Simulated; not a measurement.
**Run report: ZnSe, single-point calculation**

- system: ZnSe (2 atoms in the cell)
- method: DFT, PBEsol, plane waves, PAW, no spin polarisation

Figures and captions count atoms from 1; the log counts them from 0 in places.

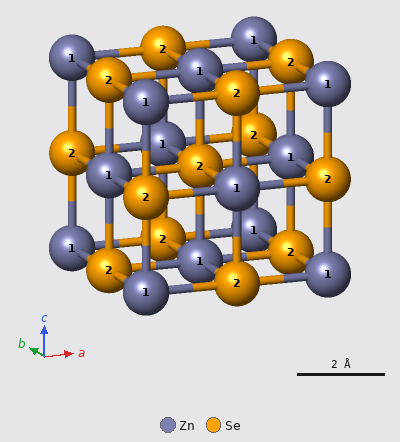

The structure (ball-and-stick view of the cell 4 times as large as that of the calculation, set on its symmetry axes, seen slightly off an axis; atoms are numbered from 1 in the order of the input). Near neighbours in the crystal (not all of them lie inside the picture): Zn has 6 Se at 2.27 Å; Se has 6 Zn at 2.27 Å.

### The input
```yaml
crystal:
  lattice:
    - [0.0, 2.2710047455, 2.2710047455]
    - [2.2710047455, 0.0, 2.2710047455]
    - [2.2710047455, 2.2710047455, 0.0]
  atoms:
    - { symbol: Zn, position: [0.0, 0.0, 0.0] }
    - { symbol: Se, position: [0.5, 0.5, 0.5] }
kpoints:
  mp_grid: { grid: [19, 19, 19] }
scf:
  occupations: { method: fermi_dirac, width: 0.05 }
hamiltonian:
  xc: pbesol
  pseudopotentials: { kind: paw }
output:
  forces: true
  stress: true
  eigenvalues: true
  populations: true
  write_density: true
  write_potential: true
  elf: true
  volumetric_format: npy
```

Run on 1 thread of Intel Xeon (Sapphire Rapids), 64 GiB of memory available, shared host.

Command:
```bash
dft run input.yaml --threads 1 --pin off --max-ram 2048MiB --backend cpu --events-out ev --progress --plain --runs-dir out
```

### Log
```
Engine: dft, x86_64-unknown-linux-gnu
Pseudopotentials: kind: paw
Pseudopotential: Zn, paw, valence charge 12, recommended cutoff 420 eV (normal), Zn.paw
Pseudopotential: Se, paw, valence charge 16, recommended cutoff 420 eV (normal), Se.paw
Functional definition: PBEsol
  exchange = pbesol_x
  correlation = pbesol_c
Crystal: 2 atoms, lattice volume = 23.425 Å³
Basis set: ecut = 420 eV, 459 PW (Γ), exchange–correlation on 48×48×48 points (8 copies of the dense FFT grid, shifted against one another)
Bands: 18, of which v1, the nominal top of the filled ones, is band 14 counted from 1 (13 counted from 0)
Symmetry: 48 space group operations
Space group: Fm-3m (ITA 225), of the structure as read, at distance tolerance 2.9e-5 Å
k-points: 220 of 6859
Non-local potential: Zn, projectors of the file, l = 0: 2, l = 1: 2, l = 2: 3, l = 3: 1
Non-local potential: Se, projectors of the file, l = 0: 2, l = 1: 2, l = 2: 3, l = 3: 1
PAW form: soft (Blöchl's): semilocal exchange-correlation on the pseudo side does not see the compensation charge
PAW frozen core: Zn, regenerated for the run's functional, and the local potential with it (the file was generated under x = pbe(κ = 0.804, μ = 0.2195149727645171), c = pbe(β = 0.06672455060314922))
PAW frozen core: Se, regenerated for the run's functional, and the local potential with it (the file was generated under x = pbe(κ = 0.804, μ = 0.2195149727645171), c = pbe(β = 0.06672455060314922))
PAW one-centre angular grid: Zn, 590 points (default); XC on 64 Gauss nodes
PAW one-centre angular grid: Se, 590 points (default); XC on 64 Gauss nodes
Initial density: superposition of atomic densities (neutral atoms: chi_scale 0, normalization atom), corrected by the library's trained network
Initial wavefunctions: pseudopotential atomic-orbital guess
Functional: x = pbesol(κ = 0.804, μ = 0.12345679012345678), c = pbesol(β = 0.046)
SCF iter   1: F=—  HF=-8703.176995 eV  |F-HF|=—  |Δ(HF+E_count)|=         —  Δρ=9.28e-3  dr2=9.63e-3  ethr=1.77e-3  ⟨swp⟩=5.3  Hψ=20424  notcnv=0
preconditioner: auto → Kerker (q_TF=auto, 2.811 Å⁻¹)  [metal: Δε(μ)=0.036 eV  Ē_g=15.259 eV  σ=0.050 eV  W_gap=0.17  n_scr=14 (ndim 8)  ℏωp=32.6 eV  f_vac=0.000  D(μ)=0.46/eV (n_scr^D=0)]
SCF iter   2: F=—  HF=-8703.173855 eV  |F-HF|=—  |Δ(HF+E_count)|=   3.14e-3  Δρ=1.49e-3  dr2=5.23e-4  ethr=3.44e-5  ⟨swp⟩=2.0  Hψ=8374  notcnv=0
SCF iter   3: F=—  HF=-8703.173298 eV  |F-HF|=—  |Δ(HF+E_count)|=   5.57e-4  Δρ=1.97e-3  dr2=5.53e-4  ethr=1.87e-6  ⟨swp⟩=2.2  Hψ=6211  notcnv=0
SCF iter   4: F=—  HF=-8703.173149 eV  |F-HF|=—  |Δ(HF+E_count)|=   1.49e-4  Δρ=6.85e-4  dr2=8.78e-5  ethr=1.87e-6  ⟨swp⟩=1.2  Hψ=4101  notcnv=0
SCF iter   5: F=—  HF=-8703.173118 eV  |F-HF|=—  |Δ(HF+E_count)|=   3.04e-5  Δρ=1.82e-4  dr2=6.85e-6  ethr=3.14e-7  ⟨swp⟩=2.8  Hψ=7341  notcnv=0
SCF iter   6: F=—  HF=-8703.173119 eV  |F-HF|=—  |Δ(HF+E_count)|=   1.02e-6  Δρ=6.24e-5  dr2=1.02e-6  ethr=2.45e-8  ⟨swp⟩=2.0  Hψ=6469  notcnv=0
SCF iter   7: F=-8703.173119 eV  HF=-8703.173119 eV  |F-HF|=1.12e-9  |Δ(HF+E_count)|=   5.50e-7  Δρ=1.09e-5  dr2=1.75e-8  ethr=3.57e-10  ⟨swp⟩=7.4  Hψ=29714  notcnv=0
SCF 1 converged in 7 iterations: F = -8703.173119 eV  dr2 = 1.75e-8
  greatest PAW one-centre occupation: 1.000 electrons in one spin orbital (limit 2), on the Se atom at site 1 (counted from 0), in its partial waves of l = 2
SCF converged after 7 iterations
Free energy (F): -8703.173119 eV
Harris-Foulkes:  -8703.173119 eV  (|F-HF|=1.12e-9)
Internal energy: -8703.169288 eV  (E = F + TS)
E sigma→0 (E₀):  -8703.171204 eV
Entropy (-TS):   -0.003831 eV (-1.915 meV/atom)
Fermi energy:    19.224615 eV
--- Per-component energies (eV) ---
  E_band       = -95.484093
  E_kinetic    = 269.170234
  E_local      = -2990.735197  (includes V_loc(G=0)·N_el)
  E_nonlocal   = 21.235232
  E_hartree    = 1468.995508
  E_xc         = -249.011223
  E_vxc        = -163.607051  (∫ρ·V_xc dr)
  E_paw        = -3654.205263  (= ΣΔE_a)
  E_vpaw       = -169.544282  (= ΣTr[D̂ρ^β])
  E_aug_tail   = -0.000980  (compensation charges beyond the density's cutoff)
  E_ewald      = -3570.423405
  E_core_change = 1.805805  (= ΣΔE_core)
  E_smearing   = -0.003831  (= −TS)
  E_closure    = 0.000000  (closes the sum)
  Σ components = -8703.173119   (vs F -8703.173119, Δ=0.00e0)
--- Forces (eV/Å), atoms counted from 1 ---
  atom   1  Zn    -0.00000000     0.00000000    -0.00000000
  atom   2  Se    -0.00000000     0.00000000     0.00000000
  max |Σ_I F_I| component: 3.62e-30 eV/Å
--- Stress (GPa, compression-positive) ---
      101.809800      -0.000000       0.000000
       -0.000000     101.809800       0.000000
       -0.000000       0.000000     101.809800
  P = ⅓ Tr σ = 101.8098 GPa (1018.098 kbar)
--- Band table (eV; the first three rows and the last of 220) ---
  k-point 0: bands = ["-29.2706", "-29.2706", "-29.2529", "-29.2529", "-29.2529", "0.2588", "10.4306", "10.4306", "10.4306", "10.4408", "10.4408", "18.1049", "18.1049", "18.1049", "24.3421", "27.6847", "27.6847", "27.6847"]
  k-point 1: bands = ["-29.2705", "-29.2705", "-29.2529", "-29.2528", "-29.2528", "0.3131", "10.4156", "10.4156", "10.4165", "10.4428", "10.4428", "17.7171", "18.1274", "18.1274", "24.6241", "27.2392", "27.7380", "27.7380"]
  k-point 2: bands = ["-29.2704", "-29.2704", "-29.2527", "-29.2524", "-29.2524", "0.4752", "10.3500", "10.3500", "10.3714", "10.4719", "10.4719", "16.7671", "18.1938", "18.1938", "25.0207", "26.9067", "27.7894", "27.7894"]
  k-point 219: bands = ["-29.2720", "-29.2676", "-29.2504", "-29.2495", "-29.2440", "4.2584", "9.6504", "9.7389", "9.8609", "10.9465", "11.7351", "12.1919", "12.3993", "13.3131", "24.0244", "26.1963", "27.4205", "28.0750"]
--- Löwdin populations: 2 sites ---
  site symbol       q [e]
     0     Zn     10.6810
     1     Se     17.0656
  spilling = 0.009049 (of n_electrons = 28.000000)
```

### File populations.tsv
```
# site	symbol	l	j	q
# orbitals = lowdin
# n_electrons = 28.000000
# spilling = 0.009049
0	Zn	0_4S	-	0.743511
0	Zn	2_3D	-	9.937495
1	Se	0_4S	-	1.850421
1	Se	1_4P	-	5.215601
1	Se	2_3D	-	9.999591
```

### File rho_z.tsv
```
# z_ang	rho[e/angstrom^3]
# format = dft-planar-average/11
# lattice	0.000000000	2.271004745	2.271004745
# lattice	2.271004745	0.000000000	2.271004745
# lattice	2.271004745	2.271004745	0.000000000
# sites	2
# site	30	0.000000000	0.000000000	0.000000000
# site	34	2.271004745	2.271004745	2.271004745
0.000000	1.894174e0
0.133820	1.720338e0
0.267640	1.322475e0
0.401461	9.332646e-1
0.535281	6.841898e-1
0.669101	5.762136e-1
0.802921	5.716484e-1
0.936742	6.579100e-1
1.070562	8.579804e-1
1.204382	1.201786e0
1.338202	1.659232e0
1.472023	2.082237e0
1.605843	2.258275e0
1.739663	2.082237e0
1.873483	1.659232e0
2.007304	1.201786e0
2.141124	8.579804e-1
2.274944	6.579100e-1
2.408764	5.716484e-1
2.542585	5.762136e-1
2.676405	6.841898e-1
2.810225	9.332646e-1
2.944045	1.322475e0
3.077865	1.720338e0
```

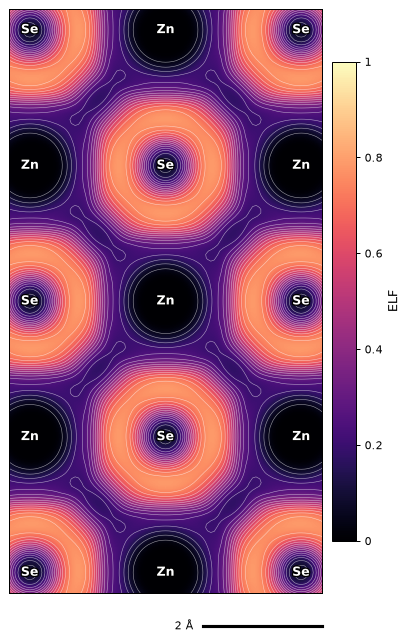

Electron localisation function on the (100) plane of the conventional cell. Atoms in the plane: Zn and Se. Zn–Se (2.27 Å): the ELF is about 0.50 at the midpoint; a polar contact without a shared pair, in a metal. Core electrons are frozen (PAW), so the fields are smoothed inside the atomic spheres.

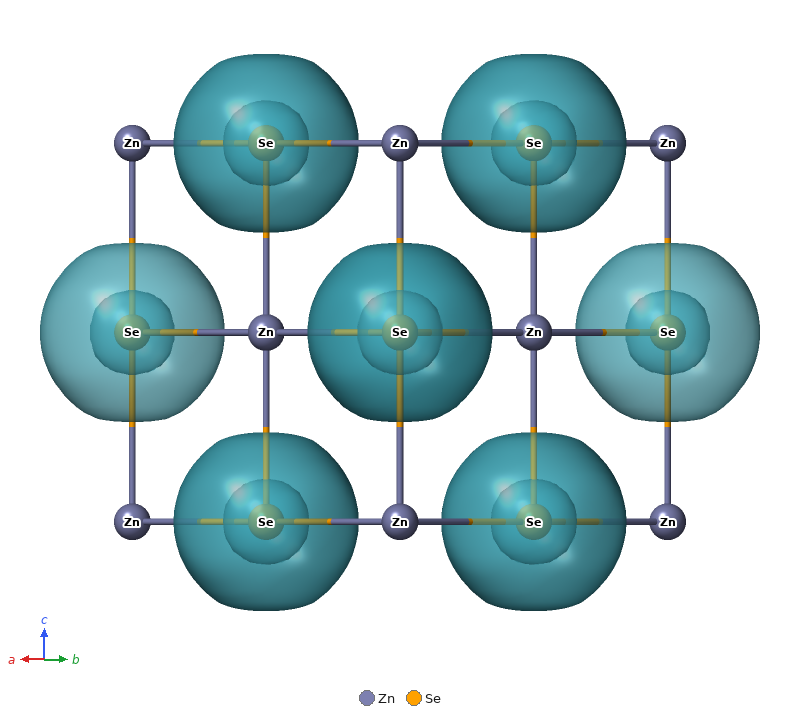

Isosurface of the electron localisation function at 0.6 (cyan), seen along [110]. Core shells and regions of very low density are left out. Sticks mark near contacts. The outline is the cell set on symmetry axes. Profiles from the grid: Zn–Se (2.27 Å): the ELF is about 0.50 at the midpoint (no shared pair; the contact is polar).

### Summary

```csv
quantity,value
outcome,converged
space group (tolerance 0.01 Å),Fm-3m (225)
electrons treated,28
free energy,−8703.1731 eV
Fermi energy,19.225 eV
pressure,101.81 GPa
largest force (length of the vector),under 0.001 eV/Å
wall time,5.9 s
peak memory,0.42 GiB
```

### Remarks

Settings chosen away from the usual ones: kpoints.mp_grid.grid = [19, 19, 19]. The cell is under a pressure of 102 GPa at this level, so it is not at its equilibrium volume.
